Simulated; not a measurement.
# Ge wire along [110], 11 atoms a period, H-terminated: bands under strain, part 2 of 3

Aim: is the Ge wire along [110], 11 atoms a period, H-terminated a metal or a semiconductor?

DFT PBE, plane waves, PAW; relaxation of a wire's period (the session's first sound run).

So far. Step 2 (Relaxation of atoms and period): The cell's length comes to 4.102 Å with spin left out.

### Step 3. Bands of the perfect wire

This step: DFT PBE, plane waves, PAW; bands of a perfect wire.

At the relaxed period the bands are computed along the axis; those that cross an energy going forward count the channels that a perfect wire would open there.

The input, input.yaml:

```yaml
crystal:
  lattice:
    - [17.241, 0.0, 0.0]
    - [0.0, 15.457, 0.0]
    - [0.0, 0.0, 4.1023173435]
  atoms:
    - { symbol: H, position: [0.36611065, 0.776352122, 0.0] }
    - { symbol: H, position: [0.366967712, 0.354831875, 0.0] }
    - { symbol: Ge, position: [0.418949693, 0.437218388, 0.0] }
    - { symbol: Ge, position: [0.664517313, 0.305094275, 0.0] }
    - { symbol: H, position: [0.716508945, 0.222843567, 0.0] }
    - { symbol: Ge, position: [0.746826981, 0.434279599, 0.0] }
    - { symbol: H, position: [0.801036303, 0.434491587, 0.297677163] }
    - { symbol: H, position: [0.200529608, 0.646184604, 0.5] }
    - { symbol: H, position: [0.200652944, 0.484836061, 0.5] }
    - { symbol: Ge, position: [0.253955619, 0.565536631, 0.5] }
    - { symbol: Ge, position: [0.498477717, 0.694305314, 0.5] }
    - { symbol: Ge, position: [0.50017319, 0.43484339, 0.5] }
    - { symbol: H, position: [0.53191322, 0.223791329, 0.5] }
    - { symbol: H, position: [0.550829115, 0.776321055, 0.5] }
    - { symbol: Ge, position: [0.584364273, 0.30563547, 0.5] }
    - { symbol: Ge, position: [0.582828933, 0.56547201, 0.5] }
    - { symbol: H, position: [0.801036303, 0.434491587, 0.702322837] }
    - { symbol: Ge, position: [0.334016435, 0.565646512, 0.0] }
    - { symbol: Ge, position: [0.418270645, 0.694176418, 0.0] }
    - { symbol: Ge, position: [0.663987907, 0.563520103, 0.0] }
    - { symbol: H, position: [0.715858387, 0.645916351, 0.0] }
kpoints:
  mp_grid: { grid: [1, 1, 20] }
  band_path: { path: ["Γ", Z], npoints: 90 }
scf:
  occupations: { method: fermi_dirac, width: 0.05 }
hamiltonian:
  xc: pbe
output:
  dos: { e_range: [-5, 4] }
  write_potential: true
  write_density: true
  volumetric_format: npy
```

Started as:

```bash
dft run input.yaml --threads 4 --pin off --max-ram 16384MiB --backend cpu --events-out ev --progress --plain --runs-dir out
```

Numbers of over 12 decimals in the logs are rounded to 6 here.

Log:

```text
[...]
Crystal: 21 atoms, lattice volume = 1093.244 Å³
Basis set: ecut = 420 eV, 21343 PW (Γ)
Bands: 103, of which v1, the nominal top of the filled ones, is band 82 counted from 1 (81 counted from 0)
Symmetry: 2 space group operations
[...]
k-points: 11 of 20
[...]
SCF iter   1: F=—  HF=-47401.145880 eV  |F-HF|=—  |Δ(HF+E_count)|=         —  Δρ=1.25e-3  dr2=2.95e-2  ethr=1.77e-3  ⟨swp⟩=6.8  Hψ=4636  notcnv=0  defer=11
[...]
SCF iter   9: F=-47401.148127 eV  HF=-47401.148127 eV  |F-HF|=1.10e-8  |Δ(HF+E_count)|=   6.65e-8  Δρ=1.14e-6  dr2=2.33e-8  ethr=6.10e-11  ⟨swp⟩=12.4  Hψ=3804  notcnv=0
SCF 1 converged in 9 iterations: F = -47401.148127 eV  dr2 = 2.33e-8
[...]
NSCF: frozen V_eff on 91 k-points
WARN: The output density's exchange-correlation potential varies sharply where the density is thin. Do not read a vacuum level from v_tot or v_xc, or from such a field of the output density. On a cell that repeats whose density bears no net charge and no dipole along the vacuum's axis use v_es (v_loc + v_h of the components); under efield.dipole_correction with no amplitude use v_es + v_field, which holds any externa [...]
SCF converged after 9 iterations
Free energy (F): -47401.148127 eV
[...]
Internal energy: -47401.148127 eV  (E = F + TS)
E sigma→0 (E₀):  -47401.148127 eV
Fermi energy:    -1.058497 eV
[...]
--- Band table (eV; the first three rows and the last of 11) ---
  k-point 0: bands = [... 78 lower, -2.7307, -2.6570, -2.3898, -1.8972, -0.2131, -0.0979, -0.0170, 0.0057, ... 17 higher]
  k-point 1: bands = [... 78 lower, -2.9017, -2.6051, -2.4990, -2.1061, -0.0170, 0.0976, 0.1843, 0.1916, ... 17 higher]
  k-point 2: bands = [... 78 lower, -2.9801, -2.9273, -2.5214, -2.4861, 0.4129, 0.5638, 0.6317, 0.6463, ... 17 higher]
  k-point 10: bands = [... 78 lower, -3.5842, -3.4939, -3.4063, -3.3782, 0.6489, 0.7668, 0.7791, 1.0778, ... 17 higher]
```

Run time: 1.7 min. Hardware: 4 threads of Intel Xeon Platinum 8559C (Emerald Rapids), shared host; peak memory 6.1 GiB.

The column dr2 measures how far the density is from self-consistency, as an energy; F and HF (Harris–Foulkes) agree once it is small.

Numbers from this step:

| Item | Value |
| --- | --- |
| band gap | 1.684 eV |

Electronic bands along the path, in eV, zero at the Fermi level; v1 is the highest filled band, c1 the lowest empty one:

| point | v4 | v3 | v2 | v1 | c1 | c2 | c3 | c4 |
| --- | --- | --- | --- | --- | --- | --- | --- | --- |
| Γ | -1.67 | -1.60 | -1.33 | -0.84 | 0.85 | 0.96 | 1.04 | 1.06 |
| Z | -2.53 | -2.44 | -2.35 | -2.32 | 1.71 | 1.83 | 1.84 | 2.14 |

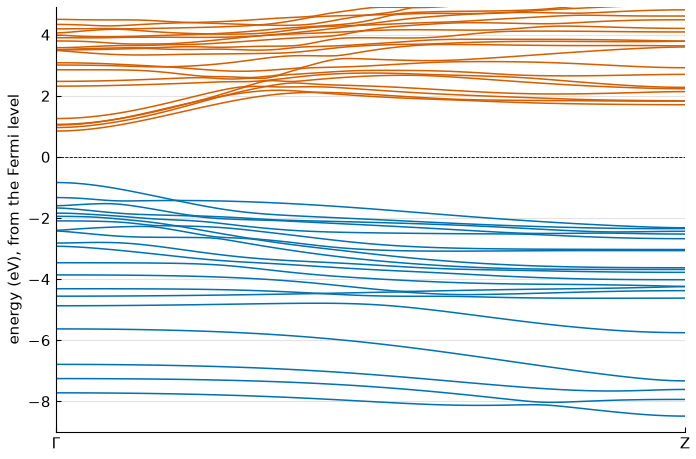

Electronic bands along the path; lines of filled and empty bands in two colours.

The gap is 1.68 eV, with spin left out.

The path shows a direct gap of 1.68 eV (valence top at Γ, conduction bottom at Γ).

### Step 4. At a strained period, period over the relaxed period 0.96, k-mesh 1×1×16

This step: DFT PBE, plane waves, PAW; relaxation at a fixed period.

The period is set to 0.96 times the relaxed one and the atoms relax within it: strain changes bond lengths and angles, which shifts the bands against each other. Against the first PBE run of this kind, the mesh along the wire has 16 points against 20.

The cell differs from the one that the last finished run ended in (c 4.102 → 3.938 Å).

input.yaml, as its differences from that of step 3:

```diff
@@ -4,3 +4,3 @@
     - [0.0, 15.457, 0.0]
-    - [0.0, 0.0, 4.1023173435]
+    - [0.0, 0.0, 3.9382246497]
   atoms:
@@ -28,3 +28,3 @@
 kpoints:
-  mp_grid: { grid: [1, 1, 20] }
+  mp_grid: { grid: [1, 1, 16] }
   band_path: { path: ["Γ", Z], npoints: 90 }
@@ -34,6 +34,6 @@
   xc: pbe
+relax:
+  max_steps: 40
+  f_tol: 0.02
 output:
-  dos: { e_range: [-5, 4] }
-  write_potential: true
-  write_density: true
-  volumetric_format: npy
+  stress: true
```

Log:

```text
Warning: output.stress: scf.convergence.dr2_threshold = 1e-7 eV (the SCF's general default) is looser than the 2.1e-9 eV advised for a printed stress (1e-10 eV for each atom of the cell: 21). What an SCF threshold leaves in a stress goes as its square root, and in the free energy as the threshold itself, and one threshold admits the most on a small cell: [figures from the program's tests cut] Every solve of this run  [...]
[...]
Crystal: 21 atoms, lattice volume = 1049.514 Å³
Basis set: ecut = 420 eV, 20559 PW (Γ), exchange–correlation on 240×216×54 points (8 copies of the dense FFT grid, shifted against one another)
Bands: 103, of which v1, the nominal top of the filled ones, is band 82 counted from 1 (81 counted from 0)
Symmetry: 2 space group operations
[...]
k-points: 9 of 16
[...]
SCF iter   1: F=—  HF=-47400.893693 eV  |F-HF|=—  |Δ(HF+E_count)|=         —  Δρ=1.19e-3  dr2=2.64e-2  ethr=1.77e-3  ⟨swp⟩=6.8  Hψ=3794  notcnv=0  defer=12
[...]
SCF iter   6: F=-47400.894801 eV  HF=-47400.894809 eV  |F-HF|=8.36e-6  |Δ(HF+E_count)|=   2.95e-5  Δρ=2.04e-5  dr2=8.43e-6  ethr=6.10e-9  ⟨swp⟩=4.0  Hψ=2682  notcnv=0
SCF 1 converged in 6 iterations: F = -47400.894801 eV  dr2 = 8.43e-6
[...]
relax step   1: F+E_penalty+E_count = -47400.89480108 eV  Δ(F+E_penalty+E_count) = +0.000e0 eV  max|allowed force component| = 6.554e-1 eV/Å  Δτ_max = 0.0000 Å  (6 SCF iters, dr2 threshold 1.00e-5 eV, accepted)
[...]
SCF iter   6: F=-47400.958180 eV  HF=-47400.958184 eV  |F-HF|=4.09e-6  |Δ(HF+E_count)|=   3.01e-6  Δρ=1.38e-5  dr2=6.31e-6  ethr=1.64e-8  ⟨swp⟩=4.0  Hψ=2625  notcnv=0
SCF 2 converged in 6 iterations: F = -47400.958180 eV  dr2 = 6.31e-6
relax step   2: F+E_penalty+E_count = -47400.95818029 eV  Δ(F+E_penalty+E_count) = -6.338e-2 eV  max|allowed force component| = 2.228e-1 eV/Å  Δτ_max = 0.0767 Å  (6 SCF iters, dr2 threshold 2.69e-5 eV, accepted)
SCF iter   1: F=—  HF=-47400.960676 eV  |F-HF|=—  |Δ(HF+E_count)|=         —  Δρ=7.01e-4  dr2=2.93e-3  ethr=2.17e-5  ⟨swp⟩=2.9  Hψ=1494  notcnv=0  defer=117
[...]
SCF iter   5: F=-47400.960633 eV  HF=-47400.960634 eV  |F-HF|=4.50e-7  |Δ(HF+E_count)|=   1.99e-6  Δρ=7.93e-6  dr2=1.11e-6  ethr=1.89e-9  ⟨swp⟩=4.0  Hψ=2682  notcnv=0
SCF 3 converged in 5 iterations: F = -47400.960633 eV  dr2 = 1.11e-6
relax step   3: F+E_penalty+E_count = -47400.96063307 eV  Δ(F+E_penalty+E_count) = -2.453e-3 eV  max|allowed force component| = 2.899e-2 eV/Å  Δτ_max = 0.0183 Å  (5 SCF iters, dr2 threshold 3.10e-6 eV, accepted)
SCF iter   1: F=—  HF=-47400.960598 eV  |F-HF|=—  |Δ(HF+E_count)|=         —  Δρ=3.28e-4  dr2=6.36e-4  ethr=3.58e-6  ⟨swp⟩=2.0  Hψ=1458  notcnv=0  defer=117
[...]
SCF iter   6: F=-47400.960935 eV  HF=-47400.960935 eV  |F-HF|=2.15e-8  |Δ(HF+E_count)|=   1.07e-8  Δρ=1.29e-6  dr2=3.97e-8  ethr=6.10e-11  ⟨swp⟩=4.0  Hψ=2681  notcnv=0
SCF 4 converged in 6 iterations: F = -47400.960935 eV  dr2 = 3.97e-8
relax step   4: F+E_penalty+E_count = -47400.96093494 eV  Δ(F+E_penalty+E_count) = -3.019e-4 eV  max|allowed force component| = 5.336e-3 eV/Å  Δτ_max = 0.0070 Å  (6 SCF iters, accepted)
[...]
the band table was solved once a step of the walk had ended and its energy, with any forces and stress, was formed, with the checks that follow a solve (4843 applications of the Hamiltonian). They found nothing against the state; the energy, forces and stress were not computed again (output.eigenvalues in the input reference)
[...]
SCF converged after 6 iterations
Free energy (F): -47400.960935 eV
[...]
Internal energy: -47400.960935 eV  (E = F + TS)
E sigma→0 (E₀):  -47400.960935 eV
Fermi energy:    -0.548258 eV
[...]
--- Forces (eV/Å), atoms counted from 1 ---
  atom   1  H     -0.00128645    -0.00102360     0.00000000
  atom   2  H      0.00050297     0.00050512    -0.00000000
  atom   3  Ge    -0.00117231     0.00123871     0.00000000
  atom   4  Ge    -0.00401119     0.00119326     0.00000000
  atom   5  H      0.00129069     0.00224410    -0.00000000
  atom   6  Ge     0.00533764     0.00061902    -0.00000000
  atom   7  H     -0.00049673     0.00011047    -0.00005705
  atom   8  H     -0.00144507    -0.00083389     0.00000000
  atom   9  H     -0.00065119     0.00031259     0.00000000
  atom  10  Ge     0.00221340    -0.00102237    -0.00000000
  atom  11  Ge    -0.00178969     0.00022043     0.00000000
  atom  12  Ge     0.00184945    -0.00101329    -0.00000000
  atom  13  H     -0.00095732     0.00009116     0.00000000
  atom  14  H      0.00088271    -0.00129150    -0.00000000
  atom  15  Ge    -0.00061508    -0.00250179     0.00000000
  atom  16  Ge    -0.00024946     0.00296800     0.00000000
  atom  17  H     -0.00049673     0.00011047     0.00005705
  atom  18  Ge    -0.00089505     0.00091068     0.00000000
  atom  19  Ge     0.00247398     0.00093684    -0.00000000
  atom  20  Ge    -0.00084241    -0.00208571     0.00000000
  atom  21  H      0.00039868    -0.00165087    -0.00000000
  max |Σ_I F_I| component: 4.08e-5 eV/Å
--- Stress (GPa, compression-positive) ---
        0.001870       0.000808      -0.000000
        0.000808      -0.003697      -0.000000
       -0.000000      -0.000000       1.433822
  P = ⅓ Tr σ = 0.4773 GPa (4.773 kbar)
--- Band table (eV; the first three rows and the last of 9) ---
  k-point 0: bands = [... 78 lower, -2.4125, -2.2504, -1.9151, -1.4262, 0.3331, 0.4885, 0.5647, 0.6117, ... 17 higher]
  k-point 1: bands = [... 78 lower, -2.6086, -2.3613, -2.1912, -1.7784, 0.6020, 0.7922, 0.8544, 0.9067, ... 17 higher]
  k-point 2: bands = [... 78 lower, -2.9195, -2.8108, -2.4188, -2.4014, 1.0473, 1.1987, 1.3302, 1.4318, ... 17 higher]
  k-point 8: bands = [... 78 lower, -3.5755, -3.3888, -3.3560, -3.2653, 0.6676, 0.8314, 0.8481, 1.1591, ... 17 higher]
--- Relaxed structure (4 steps of the walk, 4 accepted, 0 SCFs on fresh bases) ---
  F+E_penalty+E_count = -47400.96093494 eV   max|allowed force component| = 5.336e-3 eV/Å
  atoms:
    - { symbol: H, position: [0.364580, 0.777060, 6.687646518865822e-19] }
    - { symbol: H, position: [0.364978, 0.354930, 8.922356227169317e-19] }
    - { symbol: Ge, position: [0.416798, 0.437327, 9.709264837550838e-19] }
    - { symbol: Ge, position: [0.666989, 0.304516, -1.2765476130913107e-18] }
    - { symbol: H, position: [0.718496, 0.221998, -1.0406300994305833e-18] }
    - { symbol: Ge, position: [0.748837, 0.433706, -1.0518631311034675e-18] }
    - { symbol: H, position: [0.804039, 0.433764, 0.304994] }
    - { symbol: H, position: [0.196838, 0.646863, 0.500000] }
    - { symbol: H, position: [0.197085, 0.485066, 0.500000] }
    - { symbol: Ge, position: [0.249893, 0.566042, 0.500000] }
    - { symbol: Ge, position: [0.499496, 0.694719, 0.500000] }
    - { symbol: Ge, position: [0.500838, 0.434919, 0.500000] }
    - { symbol: H, position: [0.531487, 0.223540, 0.500000] }
    - { symbol: H, position: [0.551609, 0.776805, 0.500000] }
    - { symbol: Ge, position: [0.583948, 0.305264, 0.500000] }
    - { symbol: Ge, position: [0.582969, 0.565556, 0.500000] }
    - { symbol: H, position: [0.804039, 0.433764, 0.695006] }
    - { symbol: Ge, position: [0.332845, 0.566095, 4.94472319581981e-19] }
    - { symbol: Ge, position: [0.416393, 0.694733, 8.373876216775574e-19] }
    - { symbol: Ge, position: [0.666954, 0.563367, -1.5169013715448357e-18] }
    - { symbol: H, position: [0.718702, 0.645753, -1.4571040117413586e-18] }
```

Elapsed: 1.9 min, on 4 threads; peak memory 6 GiB.

Relaxation path:

| step | energy less that of the first step (eV) | largest force component (eV/Å) |
| --- | --- | --- |
| 1 | 0.0000 | 0.6554 |
| 2 | -0.0634 | 0.2228 |
| 3 | -0.0658 | 0.0290 |
| 4 | -0.0661 | 0.0053 |

Forces are held to the 2 operations that the run works with; a distortion that breaks them can't arise in this run.

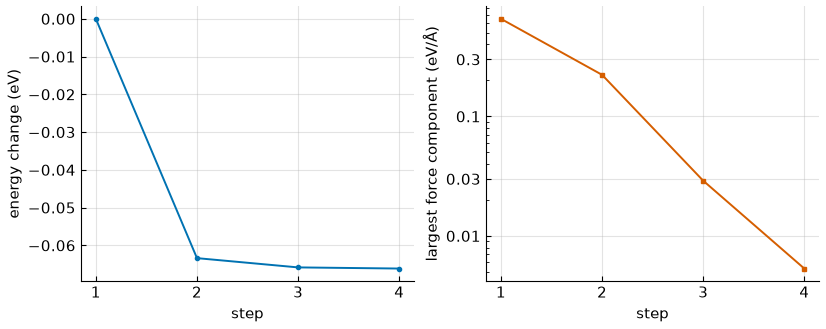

Energy and largest force along the relaxation.

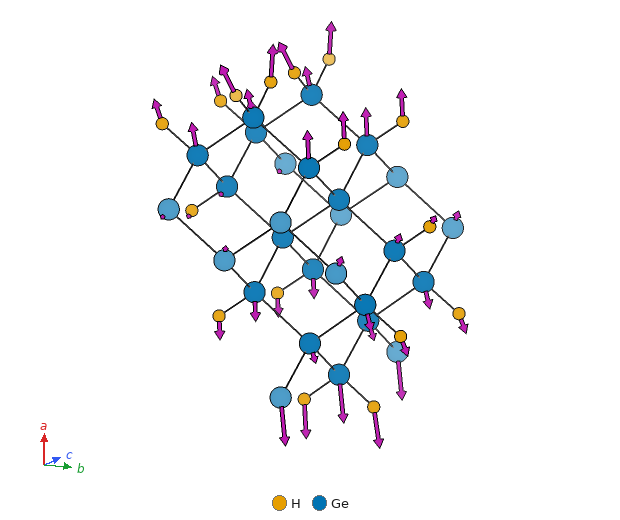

Displacements in the relaxation, exaggerated; the longest in the cell stands for 0.07 Å. Some periodic images of atoms are drawn too.

The atoms that moved most (Å):

| atom | dx | dy | dz | length |
| --- | --- | --- | --- | --- |
| Ge10 | -0.070 | 0.008 | 0.000 | 0.070 |
| H8 | -0.064 | 0.010 | 0.000 | 0.065 |
| H9 | -0.062 | 0.004 | 0.000 | 0.062 |
| H7 | 0.052 | -0.011 | 0.029 | 0.060 |
| H17 | 0.052 | -0.011 | -0.029 | 0.060 |
| Ge20 | 0.051 | -0.002 | 0.000 | 0.051 |
| H21 | 0.049 | -0.003 | 0.000 | 0.049 |
| Ge4 | 0.043 | -0.009 | 0.000 | 0.044 |

The relaxed structure:

```xyz
21
Lattice="17.2410 0.0000 0.0000 0.0000 15.4570 0.0000 0.0000 0.0000 3.9382" Properties=species:S:1:pos:R:3
H     6.2857   12.0110    0.0000
H     6.2926    5.4862    0.0000
Ge    7.1860    6.7598    0.0000
Ge   11.4996    4.7069    0.0000
H    12.3876    3.4314    0.0000
Ge   12.9107    6.7038    0.0000
H    13.8624    6.7047    1.2011
H     3.3937    9.9986    1.9691
H     3.3980    7.4977    1.9691
Ge    4.3084    8.7493    1.9691
Ge    8.6118   10.7383    1.9691
Ge    8.6349    6.7226    1.9691
H     9.1634    3.4553    1.9691
H     9.5103   12.0071    1.9691
Ge   10.0679    4.7185    1.9691
Ge   10.0510    8.7418    1.9691
H    13.8624    6.7047    2.7371
Ge    5.7386    8.7501    0.0000
Ge    7.1790   10.7385    0.0000
Ge   11.4990    8.7080    0.0000
H    12.3911    9.9814    0.0000
```

Numbers from this step:

* band gap: 1.759 eV

The electronic bands at the labelled points (eV, zero at the Fermi level; v1 is the highest filled band, c1 the lowest empty one):

| point | v4 | v3 | v2 | v1 | c1 | c2 | c3 | c4 |
| --- | --- | --- | --- | --- | --- | --- | --- | --- |
| Γ | -1.86 | -1.70 | -1.37 | -0.88 | 0.88 | 1.04 | 1.11 | 1.16 |
| Z | -3.03 | -2.84 | -2.81 | -2.72 | 1.22 | 1.38 | 1.40 | 1.71 |

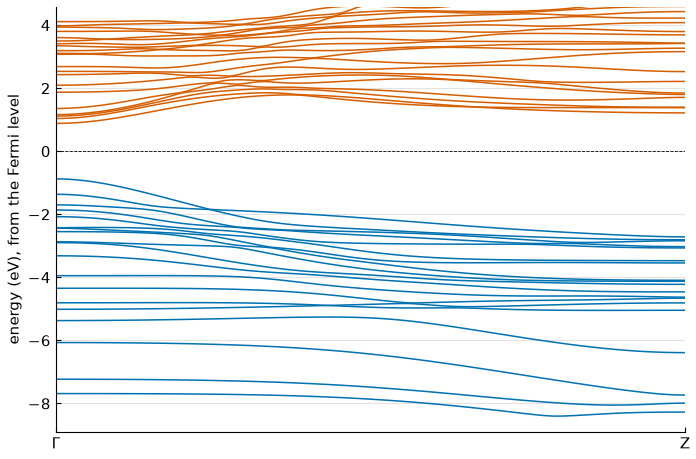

Electronic bands along the path; lines of filled and empty bands in two colours.

The gap is 1.76 eV, against 1.68 eV under PBE at the relaxed period.

### Step 5. At a strained period, period over the relaxed period 0.98, k-mesh 1×1×15

The period is set to 0.98 times the relaxed one and the atoms relax within it: strain changes bond lengths and angles, which shifts the bands against each other. Against the first PBE run of this kind, the mesh along the wire has 15 points against 20.

The cell differs from the one that the last finished run ended in (c 3.938 → 4.020 Å).

input.yaml, as its differences from that of step 4:

```diff
@@ -4,3 +4,3 @@
     - [0.0, 15.457, 0.0]
-    - [0.0, 0.0, 3.9382246497]
+    - [0.0, 0.0, 4.0202709966]
   atoms:
@@ -28,3 +28,3 @@
 kpoints:
-  mp_grid: { grid: [1, 1, 16] }
+  mp_grid: { grid: [1, 1, 15] }
   band_path: { path: ["Γ", Z], npoints: 90 }
```

Log:

```text
[...]
Crystal: 21 atoms, lattice volume = 1071.379 Å³
Basis set: ecut = 420 eV, 20999 PW (Γ), exchange–correlation on 240×216×54 points (8 copies of the dense FFT grid, shifted against one another)
Bands: 103, of which v1, the nominal top of the filled ones, is band 82 counted from 1 (81 counted from 0)
Symmetry: 2 space group operations
[...]
- { symbol: H, position: [0.551191, 0.776706, 0.5] }
    - { symbol: Ge, position: [0.584174, 0.305308, 0.5] }
    - { symbol: Ge, position: [0.582797, 0.565622, 0.5] }
    - { symbol: H, position: [0.802399, 0.434070, 0.698435] }
    - { symbol: Ge, position: [0.333525, 0.565908, 0.0] }
    - { symbol: Ge, position: [0.417311, 0.694618, 0.0] }
    - { symbol: Ge, position: [0.665337, 0.563316, 0.0] }
    - { symbol: H, position: [0.717188, 0.645676, 0.0] }
[key lines of the parts left out:]
SCF converged after 3 iterations
Free energy (F): -47401.103509 eV
Fermi energy:    -0.808611 eV
P = ⅓ Tr σ = 0.2221 GPa (2.221 kbar)
```

Elapsed: 1.8 min, on 4 threads; peak memory 6 GiB; 7.1 min of CPU time.

Relaxation path:

| step | energy less that of the first step (eV) | largest force component (eV/Å) |
| --- | --- | --- |
| 1 | 0.0000 | 0.3126 |
| 2 | -0.0143 | 0.1056 |
| 3 | -0.0151 | 0.0154 |
| 4 | -0.0151 | 0.0154 |

Forces are held to the 2 operations that the run works with; a distortion that breaks them can't arise in this run.

The atoms that moved most (Å):

| atom | dx | dy | dz | length |
| --- | --- | --- | --- | --- |
| Ge10 | -0.033 | 0.004 | 0.000 | 0.033 |
| H8 | -0.031 | 0.005 | 0.000 | 0.031 |
| H7 | 0.023 | -0.007 | 0.016 | 0.029 |
| H17 | 0.023 | -0.007 | -0.016 | 0.029 |
| H9 | -0.028 | 0.002 | 0.000 | 0.028 |
| Ge20 | 0.023 | -0.003 | 0.000 | 0.023 |
| H21 | 0.023 | -0.004 | 0.000 | 0.023 |
| Ge4 | 0.021 | -0.005 | 0.000 | 0.022 |

Final coordinates:

```xyz
21
Lattice="17.2410 0.0000 0.0000 0.0000 15.4570 0.0000 0.0000 0.0000 4.0203" Properties=species:S:1:pos:R:3
H     6.2966   12.0067    0.0000
H     6.3118    5.4856    0.0000
Ge    7.2063    6.7594    0.0000
Ge   11.4779    4.7106    0.0000
H    12.3733    3.4394    0.0000
Ge   12.8929    6.7076    0.0000
H    13.8342    6.7094    1.2124
H     3.4267    9.9932    2.0101
H     3.4312    7.4957    2.0101
Ge    4.3455    8.7457    2.0101
Ge    8.6020   10.7376    2.0101
Ge    8.6306    6.7209    2.0101
H     9.1669    3.4553    2.0101
H     9.5031   12.0055    2.0101
Ge   10.0717    4.7191    2.0101
Ge   10.0480    8.7428    2.0101
H    13.8342    6.7094    2.8079
Ge    5.7503    8.7472    0.0000
Ge    7.1949   10.7367    0.0000
Ge   11.4711    8.7072    0.0000
H    12.3650    9.9802    0.0000
```

The electronic bands at the labelled points (eV, zero at the Fermi level; v1 is the highest filled band, c1 the lowest empty one):

| point | v4 | v3 | v2 | v1 | c1 | c2 | c3 | c4 |
| --- | --- | --- | --- | --- | --- | --- | --- | --- |
| Γ | -1.83 | -1.69 | -1.36 | -0.87 | 0.87 | 1.00 | 1.08 | 1.11 |
| Z | -2.77 | -2.63 | -2.58 | -2.52 | 1.47 | 1.61 | 1.62 | 1.92 |

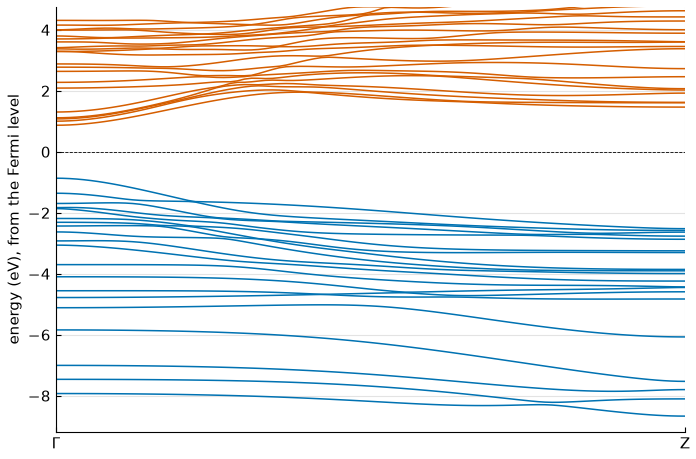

Electronic bands along the path; lines of filled and empty bands in two colours.

The gap is 1.74 eV, against 1.68 eV under PBE at the relaxed period.

(Continued in part 3 of 3.)

[Logs are printed without paths, hosts, clocks, repeated set-up lines and the standing remarks that a program may print on its own settings, such as how far it seeks lower states.]

[Hosts, paths, dates, database ids (printed as entryN), source tags and the programs' standing remarks are cut or masked in the printed files.]
